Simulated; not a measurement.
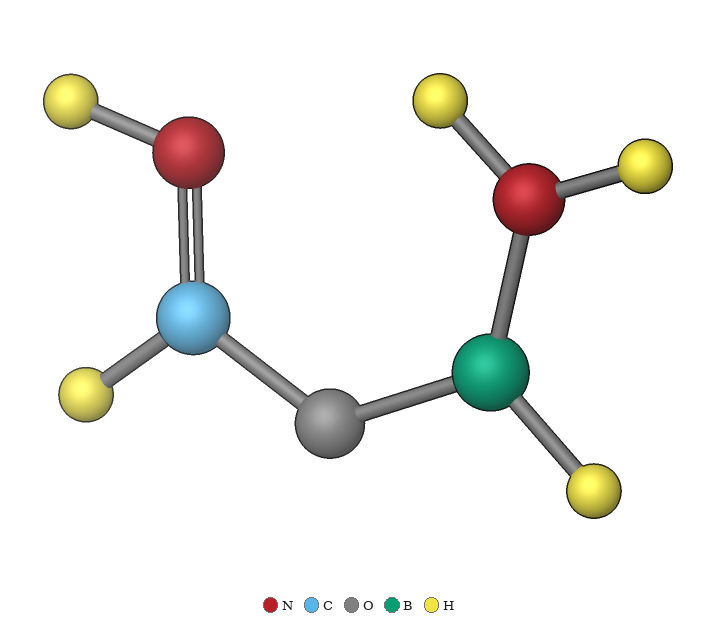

Starting geometry of the run.

The calculation was set up as follows.

```yaml
crystal:
  periodic: [false, false, false]
  atoms:
    - {symbol: N, position_ang: [-0.240833, 1.480841, 0.528158]}
    - {symbol: C, position_ang: [0.223287, 0.570470, 1.269812]}
    - {symbol: O, position_ang: [0.450408, -0.683615, 0.881264]}
    - {symbol: B, position_ang: [0.221888, -1.217222, -0.395343]}
    - {symbol: N, position_ang: [-0.286814, -0.481100, -1.450536]}
    - {symbol: H, position_ang: [-0.323724, 2.347323, 1.049769]}
    - {symbol: H, position_ang: [0.496352, 0.696616, 2.321199]}
    - {symbol: H, position_ang: [0.502922, -2.372664, -0.507525]}
    - {symbol: H, position_ang: [-0.518911, 0.494716, -1.338095]}
    - {symbol: H, position_ang: [-0.441575, -0.886564, -2.355602]}
basis:
  gaussian: {orbitals: def2-SVP}
hamiltonian: {xc: {name: revPBE}, dispersion: d3bj}
md: {timestep: 1 fs, n_steps: 30, ensemble: nvt_langevin, temperature: 300, initial_velocities: maxwell_boltzmann, friction: 0.01, seed: 77}
```

Command:

```sh
dft run in.yaml --threads 2 --pin off --events-out ev --progress --plain --max-ram 4352MiB
```

Result (its end):

```
mean field -6816.57236376 eV, -250.5044139295 hartree, gradient 2.3e-5 eV, S^2 0.000000; 1 other end points of the search recorded, 0 dependent functions left out
the calculation of the forces begins
reference -6816.57240646 eV, -250.5044154987 hartree; 19, 19 occupied and 76, 76 virtual orbitals, 1089 factors
md step    30: t =    30.00 fs  T =   272.4 K  F+E_penalty+E_count = -6817.02785364 eV  E_kin = 0.352049 eV  (30 SCF iters, 3 dispersion substeps)
Total energy: -6817.02789634 eV, -250.5211544430 hartree
Atom 0 at    -0.372976     1.491647     0.525276 Å, force     0.296902    -0.957839     0.088986 eV/Å
Atom 1 at     0.105064     0.579246     1.308960 Å, force    -0.152537     0.615269    -0.003327 eV/Å
Atom 2 at     0.467459    -0.636455     0.868663 Å, force     0.355909    -0.078695     0.547969 eV/Å
Atom 3 at     0.385422    -1.166743    -0.450039 Å, force    -0.997268     0.502215     0.361935 eV/Å
Atom 4 at    -0.289110    -0.484281    -1.463603 Å, force     0.000545     0.162102    -0.173013 eV/Å
Atom 5 at    -0.549270     2.318365     1.079093 Å, force    -0.243090     0.798404     0.408592 eV/Å
Atom 6 at     0.266286     0.730808     2.439073 Å, force    -0.030016    -0.431615    -1.054193 eV/Å
Atom 7 at     0.730738    -2.294179    -0.537342 Å, force     0.560756    -0.644864    -0.196819 eV/Å
Atom 8 at    -0.705729     0.427513    -1.247798 Å, force     0.161753     0.156689    -0.025251 eV/Å
Atom 9 at    -0.433185    -0.833724    -2.409191 Å, force     0.047048    -0.121666     0.045122 eV/Å
Dipole moment:    -0.144140     0.249890    -0.002051 e Å
```

Self-consistency was reached.

Timing: the calculation behind this (10 atoms in its input) needed 48 s on 2 threads of Arm Neoverse V1. The host was shared, and the program was a development build.
